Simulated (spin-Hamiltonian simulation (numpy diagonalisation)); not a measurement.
# Angular dependence of the EPR lines of a boron centre

Each point is a computed resonance of a spin-1/2 centre with a boron nucleus at 9.5 GHz for one direction of the field in the zy plane; larger points absorb more strongly. Spin S = 1/2; g = 2.0215; A⊥(¹¹B) = −40.0 MHz and A∥(¹¹B) = −7.22 MHz.

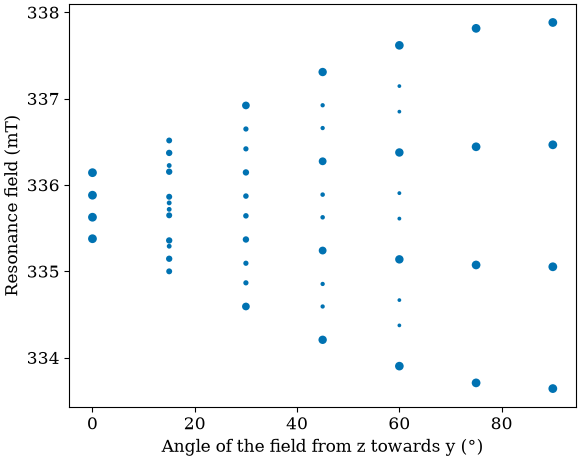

The ¹¹B nucleus, with spin 3/2, splits the resonance into four; weaker points in between are transitions in which the nuclear spin turns as well. With the field along z the lines run from 335.4 to 336.1 mT, so |A| = g μ_B ΔB/h = 7.21 MHz for a mean step of 0.25 mT. With the field along y the lines run from 333.6 to 337.9 mT, so |A| = g μ_B ΔB/h = 40.0 MHz for a mean step of 1.41 mT.
